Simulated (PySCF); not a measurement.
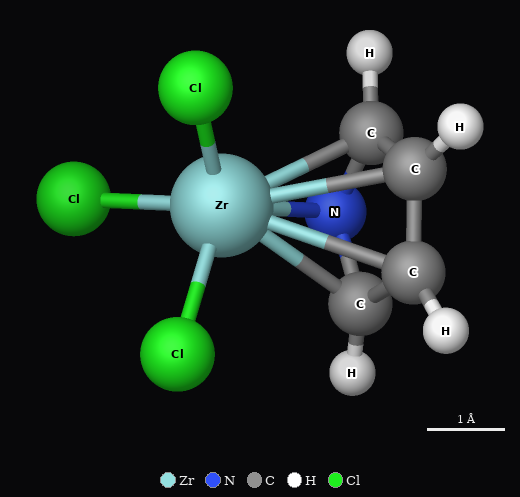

Fig. 1: The starting structure (ball-and-stick view, seen at a tilt). Sticks mark near contacts.

**Run report: C₄H₄Cl₃NZr, geometry relaxation**

C₄H₄Cl₃NZr (Zr(eta5-pyrrolyl)Cl3), SMILES [Cl][Zr+]1234([Cl])([Cl])<-[cH]5[cH]->1[cH]->2[n-]->3[cH]->45, computed with PBE0-D3(BJ)/def2-SVP geometry optimisation, gas phase (PySCF 2.14.0).

It belongs to a series of runs on one base structure; here: ring: Cp to pyrrolyl5.

### Input file
```
{"job": {"xc": "PBE0", "basis": "def2-SVP", "d3": "d3bj", "grid": 1, "maxiter": 30, "shake": 0.03, "kind": "geom"}, "charge": 0, "multiplicity": 1}
Zr    -0.143120    -0.387250    -1.254590
N     -0.714210    -1.092210     0.711450
C     -1.236980     0.197770     0.802380
C     -0.018990     1.122670     0.934470
C      1.061110     0.326170     0.910570
C      0.659290    -0.976830     0.813910
H     -2.216740     0.383450     0.895500
H     -0.149080     2.198070     1.092800
H      2.068820     0.728400     1.159040
H      1.269010    -1.898960     0.911800
Cl     1.837900    -0.264570    -2.190430
Cl    -1.153680     1.520850    -2.196420
Cl    -1.232700    -1.909670    -2.568280
```

The first line tells a small driver script what to run in PySCF; the rest is the geometry in Å.

Launched with:
```bash
OMP_NUM_THREADS=1 python <driver script> task.json out
```

### Output
```
step   0  E = -1636.18866589  max force = 0.160192
step   1  E = -1636.23155610  max force = 0.025290
step   2  E = -1636.23495402  max force = 0.010226
step   3  E = -1636.23705284  max force = 0.011333
step   4  E = -1636.23791919  max force = 0.007677
step   5  E = -1636.23845211  max force = 0.005340
step   6  E = -1636.23876165  max force = 0.003181
step   7  E = -1636.23895744  max force = 0.003894
step   8  E = -1636.23908189  max force = 0.003234
step   9  E = -1636.23914126  max force = 0.001312
step  10  E = -1636.23916599  max force = 0.000949
step  11  E = -1636.23917502  max force = 0.001006
step  12  E = -1636.23918041  max force = 0.000589
step  13  E = -1636.23918305  max force = 0.000373
optimisation converged
```

### Trajectory as extended XYZ (Å, eV, eV/Å), 14 frames, from step=0 to step=13
```
13
Properties=species:S:1:pos:R:3:forces:R:3 step=0 energy=-44522.96139
Zr   -0.1431   -0.3872   -1.2546   -2.5852   1.1873  -1.4768
N    -0.7142   -1.0922    0.7115   -0.4662   1.0534   1.6688
C    -1.2370    0.1978    0.8024    8.2374  -0.4515   0.5645
C    -0.0190    1.1227    0.9345   -6.1291  -0.0255  -0.0118
C     1.0611    0.3262    0.9106    3.4037   1.0705   1.4876
C     0.6593   -0.9768    0.8139   -0.6338  -2.9001   0.7848
H    -2.2167    0.3835    0.8955   -4.0684   0.8653  -0.0611
H    -0.1491    2.1981    1.0928    0.4277  -0.1319  -0.2694
H     2.0688    0.7284    1.1590   -0.4517  -0.5859  -0.6634
H     1.2690   -1.8990    0.9118   -0.2769   0.5562  -0.3686
Cl    1.8379   -0.2646   -2.1904    3.1798   0.0619  -1.2113
Cl   -1.1537    1.5209   -2.1964   -0.1335   0.2625   0.0380
Cl   -1.2327   -1.9097   -2.5683   -0.5038  -0.9623  -0.4813
13
Properties=species:S:1:pos:R:3:forces:R:3 step=1 energy=-44524.12849
Zr   -0.1574   -0.3897   -1.3039   -0.2067   0.5621  -1.3005
N    -0.7080   -1.0620    0.7928   -0.1641  -0.1463   0.0709
C    -1.1616    0.2267    0.8413    0.3135  -0.1702   0.4511
C    -0.0786    1.1321    0.9466   -1.2572  -0.2329   0.0509
C     1.0678    0.3411    0.9572    0.9380   0.1921   0.4753
C     0.6591   -0.9999    0.8627   -0.3739   0.0821   0.3986
H    -2.2285    0.4411    0.9170   -0.0078   0.0216  -0.3296
H    -0.2142    2.2050    1.0662    0.3561   0.0905  -0.1865
H     2.0701    0.7212    1.1473    0.1590  -0.1243  -0.3532
H     1.2519   -1.9120    0.9228    0.1042   0.0103  -0.1594
Cl    2.0044   -0.2928   -2.2835   -0.2296  -0.1026   0.3152
Cl   -1.1892    1.5405   -2.2299    0.1667  -0.2632   0.1940
Cl   -1.2851   -2.0033   -2.6146    0.2015   0.0808   0.3732
13
Properties=species:S:1:pos:R:3:forces:R:3 step=2 energy=-44524.22095
Zr   -0.1638   -0.3929   -1.3061    0.0960   0.3989  -0.5259
N    -0.7232   -1.0548    0.8120    0.2167  -0.2145   0.0388
C    -1.1704    0.2309    0.8394   -0.1910  -0.0977   0.2744
C    -0.0941    1.1277    0.9269   -0.1684   0.3532   0.1327
C     1.0867    0.3592    0.9640   -0.4977  -0.2052   0.1643
C     0.6429   -0.9803    0.8917    0.1130  -0.0743   0.2538
H    -2.2443    0.4503    0.8652    0.2089   0.0172  -0.2153
H    -0.2094    2.2069    1.0033    0.2059   0.0915  -0.1504
H     2.1013    0.7284    1.1022    0.0422  -0.0636  -0.2362
H     1.2397   -1.8908    0.9377    0.0709  -0.0357  -0.0978
Cl    2.0210   -0.3201   -2.2168   -0.1837  -0.0933   0.1819
Cl   -1.1837    1.5112   -2.2281    0.0153   0.0353  -0.0162
Cl   -1.2721   -2.0277   -2.5692    0.0720  -0.1117   0.1960
13
Properties=species:S:1:pos:R:3:forces:R:3 step=3 energy=-44524.27806
Zr   -0.1650   -0.4101   -1.2997    0.1586   0.3528   0.2997
N    -0.7318   -1.0401    0.8507    0.0835   0.0281   0.0005
C    -1.1742    0.2515    0.8410   -0.5828  -0.0605  -0.0049
C    -0.1154    1.1680    0.8991    0.5192  -0.2315   0.0080
C     1.0654    0.3818    0.9596   -0.4480  -0.1142   0.0312
C     0.6305   -0.9636    0.9375    0.1510   0.1715   0.0030
H    -2.2464    0.4723    0.7904    0.1630  -0.0327  -0.0295
H    -0.1902    2.2552    0.8989    0.0211  -0.0375  -0.0734
H     2.0928    0.7322    1.0208    0.0461   0.0375  -0.0804
H     1.2419   -1.8683    0.9664   -0.0113   0.0353   0.0060
Cl    2.0384   -0.3863   -2.1177   -0.0021  -0.0561  -0.0547
Cl   -1.1766    1.4644   -2.2550   -0.0662   0.1778  -0.1556
Cl   -1.2386   -2.1092   -2.4700   -0.0319  -0.2705   0.0500
13
Properties=species:S:1:pos:R:3:forces:R:3 step=4 energy=-44524.30164
Zr   -0.1645   -0.4301   -1.2801    0.0160   0.3827   0.3348
N    -0.7302   -1.0169    0.8927   -0.0407  -0.0432   0.0061
C    -1.1894    0.2687    0.8403   -0.0334  -0.0100  -0.1181
C    -0.1246    1.1892    0.8615    0.3948  -0.1816  -0.0432
C     1.0587    0.4124    0.9507   -0.3486  -0.0598  -0.0741
C     0.6310   -0.9304    0.9788    0.0403   0.0274  -0.1260
H    -2.2565    0.4819    0.7442    0.0368  -0.0257   0.0655
H    -0.1798    2.2745    0.7980   -0.0801   0.0018  -0.0260
H     2.0908    0.7583    0.9600   -0.0249   0.0720   0.0029
H     1.2517   -1.8285    1.0117   -0.0407   0.0039   0.0641
Cl    2.0395   -0.4468   -2.0793    0.0607  -0.0270  -0.1054
Cl   -1.1816    1.4256   -2.2993    0.0142  -0.0162  -0.0458
Cl   -1.2145   -2.2098   -2.3570    0.0056  -0.1243   0.0652
13
Properties=species:S:1:pos:R:3:forces:R:3 step=5 energy=-44524.31614
Zr   -0.1605   -0.4360   -1.2612    0.0316   0.2746   0.1208
N    -0.7240   -1.0064    0.9162   -0.1050  -0.0305   0.0878
C    -1.1930    0.2745    0.8390    0.1209  -0.0296  -0.1170
C    -0.1298    1.2002    0.8318    0.0833  -0.0596  -0.0309
C     1.0501    0.4335    0.9379    0.0309  -0.0367  -0.1019
C     0.6357   -0.9093    0.9977   -0.0328  -0.0911  -0.1132
H    -2.2585    0.4768    0.7341   -0.0646   0.0001   0.0725
H    -0.1890    2.2827    0.7339   -0.0824   0.0005  -0.0038
H     2.0795    0.7883    0.9239   -0.0258   0.0520   0.0330
H     1.2600   -1.8034    1.0445   -0.0134  -0.0059   0.0686
Cl    2.0356   -0.4753   -2.0878    0.0449  -0.0003  -0.0436
Cl   -1.1854    1.3956   -2.3211    0.0138  -0.0363  -0.0028
Cl   -1.1901   -2.2733   -2.2666   -0.0013  -0.0371   0.0305
13
Properties=species:S:1:pos:R:3:forces:R:3 step=6 energy=-44524.32456
Zr   -0.1545   -0.4242   -1.2543    0.0589   0.1606  -0.1138
N    -0.7210   -1.0112    0.9194   -0.0650  -0.0170   0.1372
C    -1.1940    0.2673    0.8387    0.1365  -0.0444  -0.0564
C    -0.1319    1.1954    0.8216   -0.1431   0.0339   0.0009
C     1.0479    0.4351    0.9283    0.1636  -0.0423  -0.0679
C     0.6391   -0.9094    0.9957   -0.0692  -0.1074  -0.0544
H    -2.2617    0.4641    0.7481   -0.0594   0.0153   0.0387
H    -0.2057    2.2769    0.7208   -0.0311  -0.0028  -0.0048
H     2.0730    0.8025    0.9152   -0.0139   0.0087   0.0202
H     1.2630   -1.8028    1.0548    0.0065   0.0008   0.0370
Cl    2.0367   -0.4628   -2.1049    0.0037   0.0108   0.0161
Cl   -1.1869    1.4001   -2.3203    0.0102  -0.0323   0.0109
Cl   -1.1733   -2.2830   -2.2409    0.0025   0.0161   0.0363
13
Properties=species:S:1:pos:R:3:forces:R:3 step=7 energy=-44524.32989
Zr   -0.1466   -0.4048   -1.2539    0.0907   0.0694  -0.2002
N    -0.7210   -1.0209    0.9208   -0.0184  -0.0100   0.1341
C    -1.1955    0.2558    0.8394    0.0191  -0.0522  -0.0092
C    -0.1375    1.1870    0.8162   -0.1635   0.0627   0.0241
C     1.0453    0.4304    0.9184    0.1390  -0.0308  -0.0225
C     0.6389   -0.9162    0.9904   -0.0528  -0.0658  -0.0070
H    -2.2663    0.4490    0.7636   -0.0155   0.0174   0.0123
H    -0.2243    2.2677    0.7155    0.0113  -0.0032  -0.0036
H     2.0667    0.8074    0.9068    0.0043  -0.0213   0.0077
H     1.2633   -1.8085    1.0589    0.0186   0.0038   0.0060
Cl    2.0451   -0.4348   -2.1095   -0.0199   0.0135   0.0336
Cl   -1.1858    1.4147   -2.3169   -0.0012  -0.0075   0.0013
Cl   -1.1516   -2.2789   -2.2275   -0.0116   0.0242   0.0233
13
Properties=species:S:1:pos:R:3:forces:R:3 step=8 energy=-44524.33328
Zr   -0.1374   -0.3783   -1.2606    0.0906   0.0100  -0.1663
N    -0.7240   -1.0351    0.9181    0.0140  -0.0074   0.0775
C    -1.1989    0.2407    0.8417   -0.0548  -0.0369   0.0223
C    -0.1434    1.1745    0.8196   -0.1002   0.0307   0.0284
C     1.0430    0.4180    0.9124    0.0301   0.0005   0.0218
C     0.6354   -0.9302    0.9809   -0.0201  -0.0141   0.0233
H    -2.2717    0.4337    0.7800    0.0262   0.0117  -0.0092
H    -0.2379    2.2551    0.7253    0.0373  -0.0014  -0.0014
H     2.0627    0.7992    0.9054    0.0143  -0.0347  -0.0059
H     1.2605   -1.8217    1.0530    0.0177   0.0044  -0.0198
Cl    2.0572   -0.3946   -2.1092   -0.0292   0.0085   0.0248
Cl   -1.1807    1.4439   -2.3113   -0.0058   0.0064  -0.0098
Cl   -1.1340   -2.2572   -2.2331   -0.0199   0.0222   0.0143
13
Properties=species:S:1:pos:R:3:forces:R:3 step=9 energy=-44524.33489
Zr   -0.1303   -0.3548   -1.2699    0.0611  -0.0010  -0.0547
N    -0.7292   -1.0473    0.9118    0.0119  -0.0127   0.0077
C    -1.2023    0.2290    0.8439   -0.0675  -0.0203   0.0262
C    -0.1467    1.1629    0.8302   -0.0139  -0.0026   0.0110
C     1.0407    0.4031    0.9140   -0.0393   0.0213   0.0353
C     0.6298   -0.9453    0.9716    0.0053   0.0166   0.0282
H    -2.2750    0.4255    0.7885    0.0319   0.0024  -0.0155
H    -0.2393    2.2444    0.7452    0.0332   0.0007   0.0026
H     2.0615    0.7811    0.9125    0.0123  -0.0259  -0.0118
H     1.2553   -1.8371    1.0385    0.0074   0.0006  -0.0258
Cl    2.0667   -0.3624   -2.1077   -0.0176   0.0023   0.0039
Cl   -1.1717    1.4758   -2.3062   -0.0049   0.0065  -0.0151
Cl   -1.1290   -2.2270   -2.2502   -0.0200   0.0121   0.0079
13
Properties=species:S:1:pos:R:3:forces:R:3 step=10 energy=-44524.33557
Zr   -0.1243   -0.3353   -1.2775    0.0227   0.0062   0.0349
N    -0.7356   -1.0568    0.9024    0.0012  -0.0058  -0.0391
C    -1.2055    0.2211    0.8451   -0.0242   0.0010   0.0173
C    -0.1471    1.1531    0.8433    0.0211  -0.0250  -0.0079
C     1.0383    0.3886    0.9210   -0.0488   0.0183   0.0257
C     0.6232   -0.9591    0.9635    0.0157   0.0201   0.0205
H    -2.2768    0.4226    0.7894    0.0134  -0.0040  -0.0127
H    -0.2326    2.2359    0.7686    0.0136   0.0012   0.0066
H     2.0616    0.7599    0.9250    0.0044  -0.0092  -0.0106
H     1.2483   -1.8519    1.0204   -0.0036  -0.0040  -0.0188
Cl    2.0734   -0.3410   -2.1080   -0.0008  -0.0006  -0.0088
Cl   -1.1597    1.5056   -2.3016   -0.0021  -0.0005  -0.0127
Cl   -1.1325   -2.1949   -2.2693   -0.0127   0.0023   0.0056
13
Properties=species:S:1:pos:R:3:forces:R:3 step=11 energy=-44524.33581
Zr   -0.1196   -0.3232   -1.2807    0.0000   0.0090   0.0517
N    -0.7406   -1.0620    0.8935   -0.0044  -0.0014  -0.0462
C    -1.2077    0.2173    0.8442    0.0048   0.0075   0.0100
C    -0.1469    1.1470    0.8526    0.0171  -0.0134  -0.0142
C     1.0360    0.3793    0.9281   -0.0167   0.0016   0.0122
C     0.6181   -0.9675    0.9589    0.0117   0.0122   0.0115
H    -2.2778    0.4222    0.7851   -0.0032  -0.0050  -0.0080
H    -0.2267    2.2308    0.7853   -0.0011   0.0008   0.0081
H     2.0611    0.7457    0.9359   -0.0015   0.0021  -0.0054
H     1.2420   -1.8618    1.0072   -0.0080  -0.0054  -0.0094
Cl    2.0783   -0.3306   -2.1088    0.0071  -0.0002  -0.0083
Cl   -1.1497    1.5242   -2.2991   -0.0009  -0.0051  -0.0066
Cl   -1.1360   -2.1736   -2.2801   -0.0051  -0.0028   0.0046
13
Properties=species:S:1:pos:R:3:forces:R:3 step=12 energy=-44524.33596
Zr   -0.1150   -0.3150   -1.2816   -0.0095   0.0058   0.0286
N    -0.7445   -1.0652    0.8847   -0.0032   0.0043  -0.0303
C    -1.2097    0.2150    0.8420    0.0170   0.0103   0.0050
C    -0.1473    1.1430    0.8591   -0.0006  -0.0010  -0.0115
C     1.0338    0.3733    0.9346    0.0106  -0.0142   0.0022
C     0.6141   -0.9729    0.9559    0.0050   0.0034   0.0037
H    -2.2790    0.4218    0.7784   -0.0093  -0.0029  -0.0040
H    -0.2238    2.2275    0.7981   -0.0077   0.0003   0.0070
H     2.0599    0.7371    0.9457   -0.0036   0.0070   0.0005
H     1.2365   -1.8686    0.9978   -0.0066  -0.0044  -0.0018
Cl    2.0836   -0.3239   -2.1081    0.0071   0.0008  -0.0030
Cl   -1.1417    1.5357   -2.2980   -0.0008  -0.0057  -0.0007
Cl   -1.1363   -2.1598   -2.2864    0.0016  -0.0036   0.0042
13
Properties=species:S:1:pos:R:3:forces:R:3 step=13 energy=-44524.33603
Zr   -0.1116   -0.3114   -1.2816   -0.0076   0.0019   0.0000
N    -0.7465   -1.0664    0.8782   -0.0028   0.0017  -0.0100
C    -1.2111    0.2141    0.8393    0.0101   0.0055   0.0031
C    -0.1483    1.1413    0.8622   -0.0064   0.0087  -0.0053
C     1.0321    0.3709    0.9389    0.0192  -0.0165  -0.0022
C     0.6120   -0.9752    0.9545   -0.0007   0.0006  -0.0002
H    -2.2802    0.4210    0.7721   -0.0060  -0.0007  -0.0017
H    -0.2245    2.2260    0.8056   -0.0057  -0.0003   0.0043
H     2.0583    0.7346    0.9529   -0.0031   0.0060   0.0039
H     1.2332   -1.8718    0.9935   -0.0030  -0.0020   0.0017
Cl    2.0882   -0.3202   -2.1061    0.0028   0.0011   0.0010
Cl   -1.1376    1.5395   -2.2984   -0.0011  -0.0031   0.0022
Cl   -1.1334   -2.1546   -2.2890    0.0043  -0.0029   0.0032
```

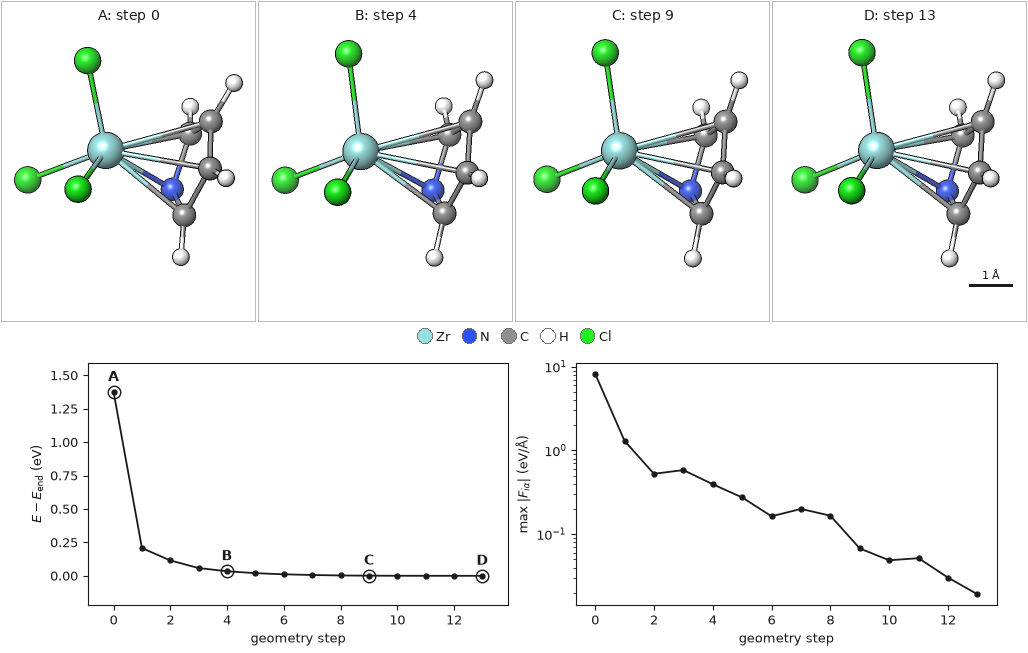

Fig. 2: Frames of the relaxation (ball-and-stick view, seen at a tilt) above the curves, on which the letters mark them (steps are counted from 0).

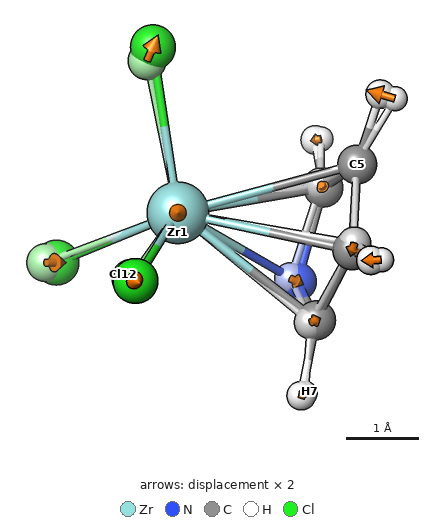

Fig. 3: Start (faint) and end (solid) with the displacements as orange arrows, magnified 2 times (ball-and-stick view, seen at a tilt). The two geometries are laid on each other by the best rigid fit. H9 moves most after the best rigid fit: 0.22 Å. Largest moves by element: H 0.22 Å, Cl 0.21 Å, Zr 0.16 Å, N 0.12 Å, C 0.11 Å. Distances before and after: Zr1–N2 2.165 → 2.374 Å, Zr1–Cl11 2.194 → 2.349 Å, Zr1–C6 2.296 → 2.442 Å, C3–C4 1.535 → 1.411 Å. Among the angles that change: Zr1–C5–H9 135.3° → 121.0°, Zr1–C4–H8 132.1° → 121.1°, Zr1–C3–H7 124.8° → 115.3°. After 13 geometry steps the energy has fallen by 1.375 eV. Largest force component: 8.2 eV/Å at the start, 0.019 eV/Å at the end. (Atoms are counted from 1 in the order of the input.)

### Results in brief

```tsv
quantity	value
outcome	converged
total energy	−1636.239183 hartree
dipole moment	4.16 D
point group	C1
hardware	1 CPU thread, shared host
wall time	5.3 min
peak memory	0.78 GiB
```

Hardware used: one thread of Arm Neoverse V1. The machine was shared with other jobs.
